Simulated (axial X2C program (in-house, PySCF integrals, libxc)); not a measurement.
# Relativistic diatomic calculation for LrO⁺

- system: LrO⁺, single determinant with Ω = 1 (not the lowest found). The distance is the PBE0 minimum at charge 1.
- method: expectation values, HF and Kohn-Sham, two-component X2C with atomic mean-field Coulomb and Gaunt terms, Lr dyall-cv3z, O dyall-av3z (cores contracted) (axial X2C program (in-house, PySCF integrals, libxc))

**Input file**
```
{"zs": [103, 8], "q": 1, "bas": ["dyall-cv3z", "dyall-av3z"], "r0": 1.98, "levels": ["PBE0", "HF", "TPSSh", "PBE50", "BP86"], "nst": 2}
```

The line is the task of a batch: nuclear charges, charge, bases, the levels to run, a first guess of the distance and further settings. This report covers the levels named above. The log is that of the reference distance, started from orbitals converged before.

Hardware: 1 thread of Arm Neoverse V2, 24 GiB of memory available, shared host.

Launched within a batch (the task file carries these settings):
```bash
python <driver script> task.json out
```

**Output**
```
two-component X2C + atomic mean field  PBE0
basis functions 269  fitting functions 1272  grid points 5075
iter        total energy     max residual
   1     -37730.500529996     4.34e-05
   2     -37730.500529996     1.54e-06
converged
one-electron -51407.29535006  Coulomb 14096.62220968  exact exchange -150.84500515  xc functional -464.24627106  nuclear repulsion 241.17368462  atomic mean-field constant -45.90979803
```

**Expectation values by level of theory**

```
                                             quantity   PBE0     HF  TPSSh  PBE50   BP86
effective field for an electron dipole moment (GV/cm)  −79.4   −166  −59.3  −94.7  −81.9
           field gradient at the first nucleus (a.u.)  −8.28  −12.9  −7.69  −9.45  −7.38
          field gradient at the second nucleus (a.u.)   2.59   1.63   2.63   2.44   2.55
                           A∥/gI, first nucleus (MHz)  26500  24700  26700  26700  26500
                          A∥/gI, second nucleus (MHz)    323    482    293    367    297
```

Each column comes from one determinant with 2 or more unpaired spinors, which can mix states, in a basis with contracted cores. The levels disagree widely: the effective field runs from −166 to −59.3 GV/cm. They may not all have settled in the same state, and these values aren't reliable properties of the molecule.

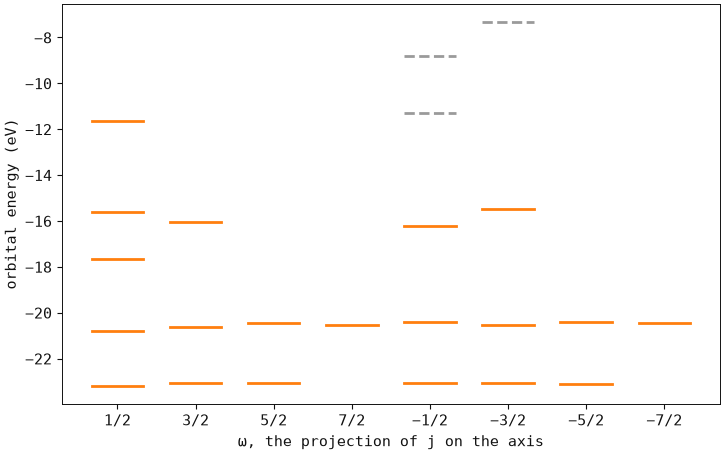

Orbital energies (PBE0) near the frontier at 1.81 Å, filled (solid) and empty (dashed). The highest filled spinor (1/2; 62 % Lr s, 15 % Lr d) lies at −11.64 eV, the lowest empty one (−1/2; 69 % O p, 12 % Lr d) at −11.31 eV.

**Results in brief**

```tsv
quantity	value
outcome	converged; the levels of theory disagree widely
wall time	8.2 s
peak memory	0.53 GiB
```
